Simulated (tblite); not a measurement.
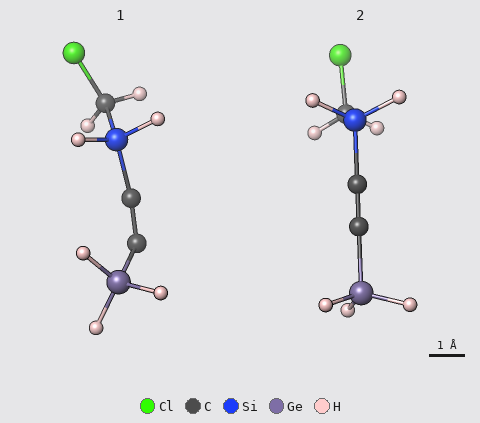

Two geometries of C₃H₇ClGeSi (charge +1, multiplicity 2), drawn at one scale. One is the start of a relaxation, the other its converged end. The picture is a ball-and-stick view, seen from a free direction.

Level of theory: tblite 0.8.0, GFN2-xTB geometry optimisation, gas phase. 

### Which of the two is the end point?

Structure 2 is the relaxed one. The energy falls by 1.380 eV in 104 geometry steps. The largest move after the best rigid fit is that of an H atom, 1.49 Å. Largest moves by element: H 1.49 Å, C 1.34 Å, Cl 1.15 Å, Si 0.67 Å, Ge 0.34 Å. Some distances before and after: C–Si 1.874 → 2.049 Å, C–C 1.311 → 1.218 Å, Ge–H 1.563 → 1.485 Å, C–Cl 1.755 → 1.720 Å. Bond angles that change, for instance: C–C–Ge 118.6° → 177.0°, C–Si–C 107.3° → 95.6°, Si–C–C 164.9° → 176.6°. Among other motions, groups turn about C–Si by about 20°. Cost: 0.78 s on 1 thread of Arm Neoverse V2, on a shared host.
